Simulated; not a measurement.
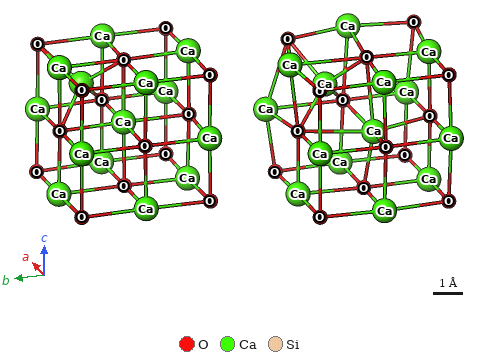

Two geometries of a defect cell of composition O$_{32}$Ca$_{32}$Si, drawn at one scale. One is the start of a relaxation, the other its converged end. A ball-and-stick model of the atoms within 4.2 Å of the atom that moves most (axes of the cell of the calculation (origin shifted)), seen from a free direction.

The calculation used DFT, PBEsol, PAW, plane waves. Settings: plane-wave cutoff 420 eV; k-point mesh 1 × 1 × 1; mesh shifted by (0.25, 0.25, 0.25); no spin polarisation; atoms relaxed in a fixed cell; force threshold 0.03 eV/Å; at most 80 steps.

Q: Which geometry has the lower energy?

A: The right one is the relaxed one. After 12 geometry steps the energy has fallen by 6.646 eV per cell of the calculation. The largest force component goes from 4.8 to 0.022 eV/Å. The largest move is that of a Ca atom, 0.51 Å along [−1 −1 −1]. By element the largest moves are Ca 0.51 Å, Si 0.48 Å, O 0.47 Å. The lattice vectors keep their values. Some distances before and after: Ca–Ca 3.334 → 4.149 Å, Ca–Ca 3.361 → 4.105 Å, Ca–Ca 3.402 → 4.105 Å, Ca–Ca 3.430 → 4.108 Å. Among the angles between lasting bonds that change: O–Ca–O 178.8° → 164.3°, O–Ca–O 178.4° → 164.2°, O–Ca–O 89.2° → 102.6°.

The PBEsol relaxation behind this (65 atoms in its input) took 3.9 min of wall time on 7 threads of Arm Neoverse V2. Command: `dft run in.yaml --threads 7 --pin off --max-ram 13300MiB --runs-dir r --events-out ev --progress --plain`. The host was shared, and the program was a development build.
